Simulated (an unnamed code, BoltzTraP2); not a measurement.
**MgPbSe2 (invented, alpha-NaFeO2 type): deformation potentials from strained cells**

What does a small strain do to the gap and valleys of MgPbSe2 (invented, alpha-NaFeO2 type)? The cell was relaxed beforehand at this level; its volume lies 6.6 % under that of the starting entry.

Program: the unnamed code. Level of theory: DFT LDA, scalar-relativistic, plane waves, PAW. Results are calculated unless marked as measured.

### 1. The structure

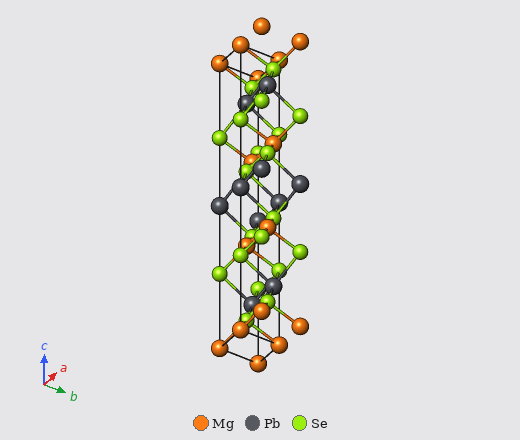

Start, viewed from a free direction; magnesium orange, lead dark grey, selenium green. 2×1×1 cells are drawn. This picture shows the conventional cell, with its axes. Bonds to atoms that aren't drawn are left out. Some periodic images of atoms are drawn too.

### 2. Tighter thresholds

The runs that follow take small differences, which need a base closer to rest than an ordinary relaxation gives.

Input file input.yaml:

```yaml
crystal:
  lattice:
    - [2.0165496309, 1.1642556372, 6.705997791]
    - [-2.0165496309, 1.1642556372, 6.705997791]
    - [0.0, -2.3285107796, 6.7059978769]
  atoms:
    - { symbol: Mg, position: [1.0, 0.0, 0.0] }
    - { symbol: Pb, position: [0.5, 0.5, 0.5] }
    - { symbol: Se, position: [0.2614441919, 0.2614441919, 0.2614441919] }
    - { symbol: Se, position: [0.7385558081, 0.7385558081, 0.7385558081] }
kpoints:
  mp_grid: { grid: [12, 12, 12] }
hamiltonian:
  xc: lda
scf:
  occupations: { method: fixed }
output:
  forces: true
  stress: true
  eigenvalues: true
relax:
  adjacent_minimum: "off"
  f_tol: 0.001
  max_steps: 60
  cell: { stress_tol: 0.01 }
```

Started as:

```bash
$ dft run input.yaml --threads 2 --pin off --max-ram 5120MiB --backend cpu --events-out ev --progress --plain --runs-dir out
```

Numbers of over 12 decimals in the logs are rounded to 6 here.

The log of the run:

```text
[...]
cell:  # Å, volume = 94.4814 Å³
    - [2.016592, 1.164280, 6.706865]
    - [-2.016592, 1.164280, 6.706865]
    - [0, -2.328560, 6.706865]
  atoms:
    - { symbol: Mg, position: [1.0, 5.551115123125783e-17, 0.0] }
    - { symbol: Pb, position: [0.5, 0.5, 0.500000] }
    - { symbol: Se, position: [0.261438, 0.261438, 0.261438] }
    - { symbol: Se, position: [0.738562, 0.738562, 0.738562] }
[key lines of the parts left out:]
SCF converged after 6 iterations
Free energy (F): -24273.945289 eV
Fermi energy:    9.443372 eV
P = ⅓ Tr σ = -0.0036 GPa (-0.036 kbar)
```

Elapsed: 31 s, on 2 threads of Intel Xeon Platinum 8488C (Sapphire Rapids), shared host; peak memory 0.76 GiB.

Little changed from the start: no atom moved by 0.005 Å and no cell edge by 0.1 %.

Numbers from this step:

| Item | Value |
| --- | --- |
| free energy | -24273.9453 eV |
| pressure | -0.003597 GPa |
| energy per atom | -6068.4863 eV |
| volume per atom | 23.62 Å³ |
| VBM k | -0.5, -0.5, -0.5 |
| CBM k | 0, -0.5, -0.5 |
| gap on the ground-state mesh | 0.5452 eV |
| direct gap on the ground-state mesh | 0.7661 eV |

### 3. Effective masses

The curvature is taken from levels at small steps around each extremum, in 13 directions and at two step lengths.

Input file input.yaml:

```yaml
crystal:
  lattice:
    - [2.0165921138, 1.1642801647, 6.7068645953]
    - [-2.0165921138, 1.1642801647, 6.7068645953]
    - [0.0, -2.3285598346, 6.7068646812]
  atoms:
    - { symbol: Mg, position: [1.0, 0.0, 0.0] }
    - { symbol: Pb, position: [0.5, 0.5, 0.5] }
    - { symbol: Se, position: [0.2614381799, 0.2614381799, 0.2614381799] }
    - { symbol: Se, position: [0.7385618201, 0.7385618201, 0.7385618201] }
kpoints:
  mp_grid: { grid: [12, 12, 12] }
hamiltonian:
  xc: lda
scf:
  occupations: { method: gaussian, width: 0.01 }
  n_extra_bands: 10
output:
  eigenvalues: true
  eigenstates:
    kpoints:
      - [0.0, -0.5, -0.5]
      - [0.002567605, -0.502567605, -0.5]
      - [0.001482408, -0.498517592, -0.502964814]
      - [0.008539445, -0.491460555, -0.491460555]
      - [0.002863791, -0.50076735, -0.50209644]
      - [0.00076735, -0.502863791, -0.49790356]
      - [0.00785387, -0.495777271, -0.4939617]
      - [-0.004222729, -0.50785387, -0.5060383]
      [... 204 more points cut here ...]
checkpoint:
  read: start.run
  write: ck
  compress: false
  write_wavefunctions: false
  write_every: 100000
```

The log of the run:

```text
[...]
Crystal: 4 atoms, lattice volume = 94.481 Å³
Basis set: ecut = 420 eV, 1865 PW (Γ), FFT grids on a1−a3, a2−a3, a3
Bands: 38, of which v1, the nominal top of the filled ones, is band 28 counted from 1 (27 counted from 0)
Symmetry: 12 space group operations
[...]
k-points: 189 of 1728
[...]
--- Band table (eV; the first three rows and the last of 189) ---
  k-point 0: bands = [... 24 lower, 7.5474, 7.5474, 7.7229, 7.7229, 10.8012, 12.0110, 12.0110, 13.1824, ... 6 higher]
  k-point 1: bands = [... 24 lower, 7.4605, 7.6179, 7.6514, 8.0827, 11.0771, 11.5037, 12.1244, 13.8363, ... 6 higher]
  k-point 2: bands = [... 24 lower, 7.2522, 7.4589, 7.5278, 8.3795, 10.9901, 11.7097, 12.3802, 13.9780, ... 6 higher]
  k-point 188: bands = [... 24 lower, 7.3333, 7.9323, 7.9323, 9.4434, 10.2094, 12.3762, 12.3762, 12.8150, ... 6 higher]
[key lines of the parts left out:]
SCF converged after 3 iterations
Free energy (F): -24273.945289 eV
Fermi energy:    9.715863 eV
```

Wall time 17 s (2 threads); peak memory 0.74 GiB; 34 s of CPU time.

Numbers from this step:

* gap: 0.5452 eV
* least direct gap at the extrema: 0.7661 eV

Principal masses from central differences at 0.008 and 0.03 1/Å; none where several bands meet, where no mass tensor could be fitted or where the gap at the point is too small for a parabola. Band extrema:

```tsv
band	point	k1	k2	k3	valleys in the zone	degeneracy	E - E_VBM (eV)	direct gap there (eV)	m1 (m_e)	m2 (m_e)	m3 (m_e)	DOS mass of one valley (m_e)	conductivity mass (m_e)	non-parabolicity (1/eV)
conduction	F	0	-0.5	-0.5	3	1	0.5452	2.329	0.133	0.202	2.18	0.388	0.232	-
conduction	L	0	0	-0.5	3	1	0.6442	2.332	0.163	0.214	0.571	0.271	0.239	-
conduction	(0.23,0.5,0.77)	0.2326	-0.5	-0.2326	6	1	0.6586	2.998	0.176	0.372	0.485	0.317	0.288	-
valence	T	-0.5	-0.5	-0.5	1	1	0	0.7661	0.118	0.451	0.451	0.289	0.233	0.98
```

The refined gap is 0.545 eV, within a few meV of the value on the ground-state mesh. Spin–orbit coupling is left out, and with these heavy atoms it can move the edges and change the masses.

### 4. Strained cell: uniform, +0.5 %

Uniform scaling of the cell gives the volume potentials and the stiffness against it.

The cell differs from the one that the last finished run ended in (a 7.100 → 7.135 Å, b 7.100 → 7.135 Å, c 7.100 → 7.135 Å).

Input file input.yaml:

```yaml
crystal:
  lattice:
    - [2.0266750744, 1.1701015655, 6.7403989182]
    - [-2.0266750744, 1.1701015655, 6.7403989182]
    - [0.0, -2.3402026337, 6.7403990046]
  atoms:
    - { symbol: Mg, position: [1.0, 0.0, 0.0] }
    - { symbol: Pb, position: [0.5, 0.5, 0.5] }
    - { symbol: Se, position: [0.2614381799, 0.2614381799, 0.2614381799] }
    - { symbol: Se, position: [0.7385618201, 0.7385618201, 0.7385618201] }
kpoints:
  mp_grid: { grid: [9, 9, 9] }
hamiltonian:
  xc: lda
scf:
  occupations: { method: gaussian, width: 0.01 }
  n_extra_bands: 7
output:
  forces: true
  stress: true
  eigenvalues: true
  eigenstates:
    kpoints:
      - [0.0, 0.5, 0.5]
      - [0.5, 0.0, 0.5]
      - [0.5, 0.5, 0.0]
      - [0.0, 0.0, 0.5]
      - [0.0, 0.5, 0.0]
      - [0.5, 0.0, 0.0]
      - [-0.232559207, 0.5, 0.232559207]
      - [-0.232559207, 0.232559207, 0.5]
      - [0.5, -0.232559207, 0.232559207]
      - [0.5, 0.5, 0.5]
  write_potential: true
  volumetric_format: npy
relax:
  adjacent_minimum: "off"
  f_tol: 0.002
  max_steps: 30
```

The log of the run:

```text
[...]
--- Relaxed structure (3 steps of the walk, 3 accepted, 0 SCFs on fresh bases) ---
  F+E_penalty+E_count = -24273.94095109 eV   max|allowed force component| = 6.301e-5 eV/Å
  atoms:
    - { symbol: Mg, position: [1.0, -5.551115123125783e-17, 0.0] }
    - { symbol: Pb, position: [0.500000, 0.500000, 0.5] }
    - { symbol: Se, position: [0.261331, 0.261331, 0.261331] }
    - { symbol: Se, position: [0.738669, 0.738669, 0.738669] }
[key lines of the parts left out:]
SCF converged after 4 iterations
Free energy (F): -24273.940951 eV
Fermi energy:    9.451616 eV
P = ⅓ Tr σ = -0.9212 GPa (-9.212 kbar)
```

Elapsed: 15 s, on 2 threads; peak memory 0.59 GiB.

Hardly anything moved in the relaxation; the energy changed by under 0.2 meV an atom.

From the run's Fermi level; bands 1 to 28 are filled. Levels at the listed points:

```tsv
k1	k2	k3	band 26 (eV)	band 27 (eV)	band 28 (eV)	band 29 (eV)	band 30 (eV)	band 31 (eV)
0	0.5	0.5	-3.562	-2.023	-1.984	0.3282	2.022	2.204
0.5	0	0.5	-3.562	-2.023	-1.984	0.3282	2.022	2.204
0.5	0.5	0	-3.562	-2.023	-1.984	0.3282	2.022	2.204
0	0	0.5	-2.954	-2.905	-1.908	0.4211	2.418	3.014
0	0.5	0	-2.954	-2.905	-1.908	0.4211	2.418	3.014
0.5	0	0	-2.954	-2.905	-1.908	0.4211	2.418	3.014
-0.2326	0.5	0.2326	-3.147	-2.845	-2.539	0.4374	2.224	3.225
-0.2326	0.2326	0.5	-3.147	-2.845	-2.539	0.4374	2.224	3.225
0.5	-0.2326	0.2326	-3.147	-2.845	-2.539	0.4374	2.224	3.225
0.5	0.5	0.5	-1.718	-1.718	-0.2663	0.5058	2.682	2.682
```

The pressure is -0.92 GPa.

### 5. Strained cell: uniform, -0.5 %

The opposite sign, so that central differences cancel the even orders.

The cell differs from the one that the last finished run ended in (a 7.135 → 7.064 Å, b 7.135 → 7.064 Å, c 7.135 → 7.064 Å).

Edit input.yaml of step 4 so:

```diff
@@ -2,5 +2,5 @@
   lattice:
-    - [2.0266750744, 1.1701015655, 6.7403989182]
-    - [-2.0266750744, 1.1701015655, 6.7403989182]
-    - [0.0, -2.3402026337, 6.7403990046]
+    - [2.0065091532, 1.1584587639, 6.6733302723]
+    - [-2.0065091532, 1.1584587639, 6.6733302723]
+    - [0.0, -2.3169170354, 6.6733303578]
   atoms:
```

The log of the run:

```text
[...]
Crystal: 4 atoms, lattice volume = 93.071 Å³
Basis set: ecut = 420 eV, 1817 PW (Γ), FFT grids on a1−a2, a2, −a2+a3
Bands: 35, of which v1, the nominal top of the filled ones, is band 28 counted from 1 (27 counted from 0)
Symmetry: 12 space group operations
[...]
k-points: 85 of 729
[...]
--- Relaxed structure (3 steps of the walk, 3 accepted, 0 SCFs on fresh bases) ---
  F+E_penalty+E_count = -24273.94087123 eV   max|allowed force component| = 4.516e-6 eV/Å
  atoms:
    - { symbol: Mg, position: [1.0, 5.551115123125783e-17, 5.551115123125783e-17] }
    - { symbol: Pb, position: [0.500000, 0.500000, 0.500000] }
    - { symbol: Se, position: [0.261555, 0.261555, 0.261555] }
    - { symbol: Se, position: [0.738445, 0.738445, 0.738445] }
[key lines of the parts left out:]
SCF converged after 4 iterations
Free energy (F): -24273.940871 eV
Fermi energy:    9.923178 eV
P = ⅓ Tr σ = 0.9808 GPa (9.808 kbar)
```

Run time: 15 s. Hardware: 2 threads; peak memory 0.57 GiB.

No atom moved by 0.005 Å in the relaxation.

From the run's Fermi level; bands 1 to 28 are filled. Levels at the listed points:

```tsv
k1	k2	k3	band 26 (eV)	band 27 (eV)	band 28 (eV)	band 29 (eV)	band 30 (eV)	band 31 (eV)
0	0.5	0.5	-3.711	-2.109	-2.069	0.2777	1.998	2.184
0.5	0	0.5	-3.711	-2.109	-2.069	0.2777	1.998	2.184
0.5	0.5	0	-3.711	-2.109	-2.069	0.2777	1.998	2.184
0	0	0.5	-3.077	-3.034	-1.951	0.383	2.44	3.049
0	0.5	0	-3.077	-3.034	-1.951	0.383	2.44	3.049
0.5	0	0	-3.077	-3.034	-1.951	0.383	2.44	3.049
-0.2326	0.5	0.2326	-3.278	-2.961	-2.623	0.3953	2.23	3.26
-0.2326	0.2326	0.5	-3.278	-2.961	-2.623	0.3953	2.23	3.26
0.5	-0.2326	0.2326	-3.278	-2.961	-2.623	0.3953	2.23	3.26
0.5	0.5	0.5	-1.788	-1.788	-0.2153	0.5434	2.7	2.7
```

The pressure is 0.98 GPa.

### 6. Strained cell: along x, +0.5 %

A stretch along x gives the potentials and stresses for that axis.

The cell differs from the one that the last finished run ended in (a 7.064 → 7.102 Å, b 7.064 → 7.102 Å, c 7.064 → 7.100 Å).

Edit input.yaml of step 5 so:

```diff
@@ -2,5 +2,5 @@
   lattice:
-    - [2.0065091532, 1.1584587639, 6.6733302723]
-    - [-2.0065091532, 1.1584587639, 6.6733302723]
-    - [0.0, -2.3169170354, 6.6733303578]
+    - [2.0266750744, 1.1642801647, 6.7068645953]
+    - [-2.0266750744, 1.1642801647, 6.7068645953]
+    - [0.0, -2.3285598346, 6.7068646812]
   atoms:
```

The log of the run:

```text
[...]
Crystal: 4 atoms, lattice volume = 94.954 Å³
Basis set: ecut = 420 eV, 1865 PW (Γ), FFT grids on a1−a2, a2, −a2+a3
Bands: 35, of which v1, the nominal top of the filled ones, is band 28 counted from 1 (27 counted from 0)
Symmetry: 4 space group operations
[...]
k-points: 205 of 729
[...]
--- Relaxed structure (3 steps of the walk, 3 accepted, 0 SCFs on fresh bases) ---
  F+E_penalty+E_count = -24273.94438546 eV   max|allowed force component| = 6.793e-4 eV/Å
  atoms:
    - { symbol: Mg, position: [1.0, 0.0, -5.551115123125783e-17] }
    - { symbol: Pb, position: [0.5, 0.5, 0.500000] }
    - { symbol: Se, position: [0.261074, 0.261074, 0.262090] }
    - { symbol: Se, position: [0.738926, 0.738926, 0.737910] }
[key lines of the parts left out:]
SCF converged after 3 iterations
Free energy (F): -24273.944385 eV
Fermi energy:    9.605022 eV
P = ⅓ Tr σ = -0.3093 GPa (-3.093 kbar)
```

The job ended after 34 s (2 threads; peak memory 0.79 GiB; 68 s of CPU time).

No atom moved by 0.005 Å in the relaxation.

From the run's Fermi level; bands 1 to 28 are filled. Levels at the listed points:

```tsv
k1	k2	k3	band 26 (eV)	band 27 (eV)	band 28 (eV)	band 29 (eV)	band 30 (eV)	band 31 (eV)
0	0.5	0.5	-3.606	-2.041	-2.003	0.3307	2.032	2.215
0.5	0	0.5	-3.606	-2.041	-2.003	0.3307	2.032	2.215
0.5	0.5	0	-3.645	-2.049	-2.028	0.3087	1.982	2.191
0	0	0.5	-3.023	-2.975	-1.93	0.3876	2.425	3.009
0	0.5	0	-2.988	-2.943	-1.908	0.4177	2.454	3.045
0.5	0	0	-2.988	-2.943	-1.908	0.4177	2.454	3.045
-0.2326	0.5	0.2326	-3.18	-2.876	-2.56	0.435	2.236	3.224
-0.2326	0.2326	0.5	-3.182	-2.882	-2.549	0.4317	2.254	3.253
0.5	-0.2326	0.2326	-3.18	-2.876	-2.56	0.435	2.236	3.224
0.5	0.5	0.5	-1.753	-1.74	-0.2465	0.5104	2.664	2.697
```

### 7. Strained cell: along x, -0.5 %

The same strain reversed: the difference of the two runs gives the linear term.

The cell differs from the one that the last finished run ended in (γ 33.2 → 32.8°; other edges change by under 0.2 %).

Edit input.yaml of step 6 so:

```diff
@@ -2,4 +2,4 @@
   lattice:
-    - [2.0266750744, 1.1642801647, 6.7068645953]
-    - [-2.0266750744, 1.1642801647, 6.7068645953]
+    - [2.0065091532, 1.1642801647, 6.7068645953]
+    - [-2.0065091532, 1.1642801647, 6.7068645953]
     - [0.0, -2.3285598346, 6.7068646812]
```

The log of the run:

```text
[...]
Crystal: 4 atoms, lattice volume = 94.009 Å³
Basis set: ecut = 420 eV, 1849 PW (Γ), FFT grids on a1−a2, a2, −a2+a3
Bands: 35, of which v1, the nominal top of the filled ones, is band 28 counted from 1 (27 counted from 0)
Symmetry: 4 space group operations
[...]
k-points: 205 of 729
[...]
--- Relaxed structure (3 steps of the walk, 3 accepted, 0 SCFs on fresh bases) ---
  F+E_penalty+E_count = -24273.94438000 eV   max|allowed force component| = 3.770e-4 eV/Å
  atoms:
    - { symbol: Mg, position: [1.0, 5.551115123125783e-17, -5.551115123125783e-17] }
    - { symbol: Pb, position: [0.500000, 0.500000, 0.500000] }
    - { symbol: Se, position: [0.261801, 0.261801, 0.260817] }
    - { symbol: Se, position: [0.738199, 0.738199, 0.739183] }
[key lines of the parts left out:]
SCF converged after 4 iterations
Free energy (F): -24273.944380 eV
Fermi energy:    9.754400 eV
P = ⅓ Tr σ = 0.3117 GPa (3.117 kbar)
```

The job ended after 34 s (2 threads; peak memory 0.79 GiB).

Hardly anything moved in the relaxation; the energy changed by under 0.2 meV an atom.

From the run's Fermi level; bands 1 to 28 are filled. Levels at the listed points:

```tsv
k1	k2	k3	band 26 (eV)	band 27 (eV)	band 28 (eV)	band 29 (eV)	band 30 (eV)	band 31 (eV)
0	0.5	0.5	-3.653	-2.08	-2.037	0.2868	1.999	2.186
0.5	0	0.5	-3.653	-2.08	-2.037	0.2868	1.999	2.186
0.5	0.5	0	-3.616	-2.072	-2.011	0.3082	2.051	2.211
0	0	0.5	-2.995	-2.951	-1.917	0.4294	2.444	3.066
0	0.5	0	-3.031	-2.985	-1.939	0.3987	2.415	3.03
0.5	0	0	-3.031	-2.985	-1.939	0.3987	2.415	3.03
-0.2326	0.5	0.2326	-3.232	-2.917	-2.59	0.4097	2.229	3.272
-0.2326	0.2326	0.5	-3.229	-2.911	-2.602	0.4133	2.211	3.243
0.5	-0.2326	0.2326	-3.232	-2.917	-2.59	0.4097	2.229	3.272
0.5	0.5	0.5	-1.754	-1.74	-0.2253	0.5497	2.697	2.731
```

### 8. Strained cell: along z, +0.5 %

A stretch along z gives the potentials and stresses for that axis.

The cell differs from the one that the last finished run ended in (a 7.097 → 7.131 Å, b 7.097 → 7.131 Å, c 7.100 → 7.131 Å).

Edit input.yaml of step 7 so:

```diff
@@ -2,5 +2,5 @@
   lattice:
-    - [2.0065091532, 1.1642801647, 6.7068645953]
-    - [-2.0065091532, 1.1642801647, 6.7068645953]
-    - [0.0, -2.3285598346, 6.7068646812]
+    - [2.0165921138, 1.1642801647, 6.7403989182]
+    - [-2.0165921138, 1.1642801647, 6.7403989182]
+    - [0.0, -2.3285598346, 6.7403990046]
   atoms:
```

The log of the run:

```text
[...]
Crystal: 4 atoms, lattice volume = 94.954 Å³
Basis set: ecut = 420 eV, 1865 PW (Γ), FFT grids on a1−a2, a2, −a2+a3
Bands: 35, of which v1, the nominal top of the filled ones, is band 28 counted from 1 (27 counted from 0)
Symmetry: 12 space group operations
[...]
k-points: 85 of 729
[...]
--- Relaxed structure (3 steps of the walk, 3 accepted, 0 SCFs on fresh bases) ---
  F+E_penalty+E_count = -24273.94433739 eV   max|allowed force component| = 6.688e-6 eV/Å
  atoms:
    - { symbol: Mg, position: [1.0, 0.0, 5.551115123125783e-17] }
    - { symbol: Pb, position: [0.5, 0.5, 0.500000] }
    - { symbol: Se, position: [0.261399, 0.261399, 0.261399] }
    - { symbol: Se, position: [0.738601, 0.738601, 0.738601] }
[key lines of the parts left out:]
SCF converged after 3 iterations
Free energy (F): -24273.944337 eV
Fermi energy:    9.595019 eV
P = ⅓ Tr σ = -0.3294 GPa (-3.294 kbar)
```

Run time: 14 s. Hardware: 2 threads; peak memory 0.58 GiB; 28 s of CPU time.

From the run's Fermi level; bands 1 to 28 are filled. Levels at the listed points:

```tsv
k1	k2	k3	band 26 (eV)	band 27 (eV)	band 28 (eV)	band 29 (eV)	band 30 (eV)	band 31 (eV)
0	0.5	0.5	-3.579	-2.053	-1.996	0.3026	2.027	2.196
0.5	0	0.5	-3.579	-2.053	-1.996	0.3026	2.027	2.196
0.5	0.5	0	-3.579	-2.053	-1.996	0.3026	2.027	2.196
0	0	0.5	-2.969	-2.921	-1.92	0.4267	2.402	3.027
0	0.5	0	-2.969	-2.921	-1.92	0.4267	2.402	3.027
0.5	0	0	-2.969	-2.921	-1.92	0.4267	2.402	3.027
-0.2326	0.5	0.2326	-3.192	-2.877	-2.572	0.4189	2.209	3.256
-0.2326	0.2326	0.5	-3.192	-2.877	-2.572	0.4189	2.209	3.256
0.5	-0.2326	0.2326	-3.192	-2.877	-2.572	0.4189	2.209	3.256
0.5	0.5	0.5	-1.714	-1.714	-0.2417	0.5487	2.72	2.72
```

[end of part 1 of 2]

[Launcher and loader lines and one remark on files are left out of these logs.]

[Logs are printed without paths, hosts, clocks, repeated set-up lines and the standing remarks that a program may print on its own settings, such as how far it seeks lower states.]

[Hosts, paths, dates, database ids (printed as entryN), source tags and the programs' standing remarks are cut or masked in the printed files.]
